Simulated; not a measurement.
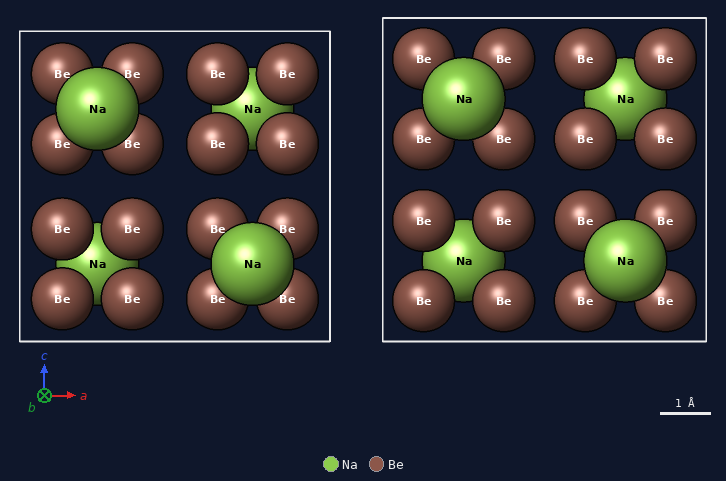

Two geometries of a crystal of NaBe₄ (a generated structure, set up in F-43m) (coarse preliminary run), drawn at one scale. One is the start of a relaxation, the other its converged end. A spheres-only model of the conventional cell (4 times the calculation's cell), seen along the b axis. Lengths and directions refer to the drawn axes.

All numbers below come from DFT PBE, scalar-relativistic, plane waves, PAW. (plane-wave cutoff 420 eV; k-point mesh 6 × 6 × 6; occupations gaussian; smearing width 0.1 eV; no spin polarisation; cell and atoms relaxed; force threshold 0.04 eV/Å; at most 70 steps)

Question: Which geometry has the lower energy?

Answer: The right one is the relaxed one. The energy falls by 143 meV per atom in 4 accepted moves (5 points after the start). The largest force component goes from 1.3 to 0.00096 eV/Å. Pressure: 11.45 GPa at the start and −0.08 GPa at the end. At 1 point the geometry stayed and the basis and grid were re-selected for the new cell (energy shift of 0.4 meV per atom at most each time). The largest moves relative to the cell, 0.13 Å, are those of Be atoms. Na stays in place. Cell: a = b = c 6.233 → 6.498 Å (+4.3 %). Volume +13.3 %. Among the contacts that change: Be–Be 1.986 → 2.279 Å, Be–Be 2.422 → 2.316 Å, Be–Na 2.611 → 2.696 Å. The space group stays F-43m (No. 216). The run took 8.8 s on 1 thread of Arm Neoverse V2, on a shared host, peak memory 0.32 GiB.
